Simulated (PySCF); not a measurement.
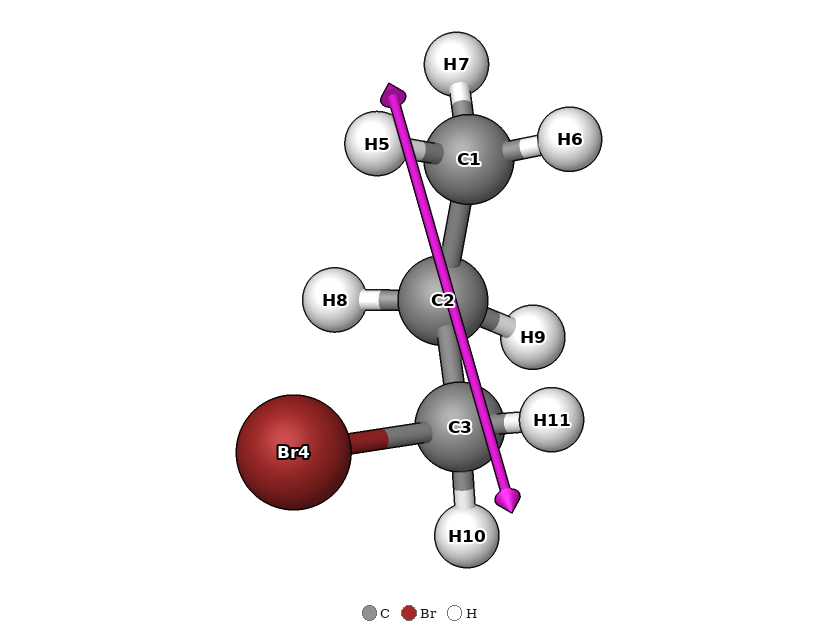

The double arrow shows the direction of the transition dipole to excited singlet state 4 (its length means nothing). Geometry: a frame of a GFN2-xTB molecular-dynamics simulation, not a minimum. Method: TDDFT PBE0/def2-SVPD, vertical, gas phase, core orbitals frozen in the response (PySCF 2.14.0).

Question. How is the transition polarised?

Answer. Nearly parallel to the C2–C3 bond.

Question. Where does the transition lie, and how strong is it?

Answer. 7.44 eV (167 nm), oscillator strength 0.061, mainly HOMO−1 → LUMO+1 (weight 0.92); transition dipole 1.48 D.

Run time: the TDDFT PBE0/def2-SVPD run behind this (11 atoms in its input) took 31 s of wall time on one thread (processor not recorded).
